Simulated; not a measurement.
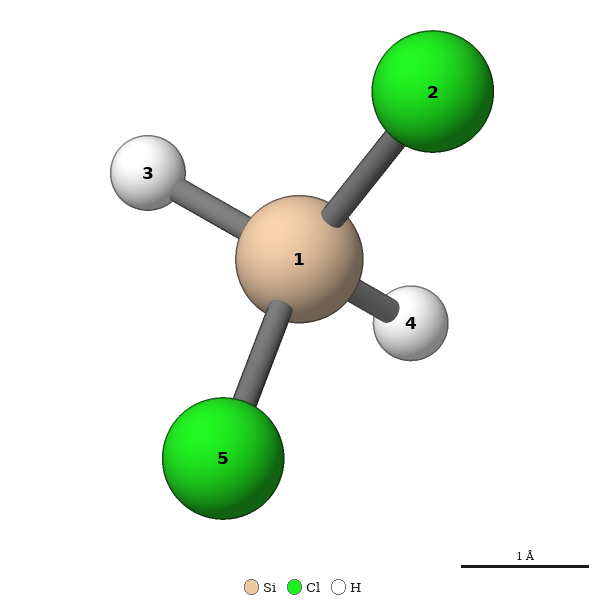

The view is orthographic, and the bar gives the scale. Computed geometry: PBE0-D4/def2-TZVP optimisation.

Give an XYZ file in the frame of the picture: x to the right, y up, z towards the viewer, origin at the mean of the atomic positions.

```xyz
5
Cl2H2Si
Si  -0.03   0.02  -0.14
Cl   1.03   1.34   1.00
H   -1.23   0.70  -0.66
H    0.85  -0.49  -1.21
Cl  -0.63  -1.56   1.01
```

The PBE0-D4/def2-TZVP relaxation behind this (5 atoms in its input) took 6.5 s of wall time on 4 threads of Intel Xeon at 2.7 GHz. The host was shared with other jobs. The program was a development build.
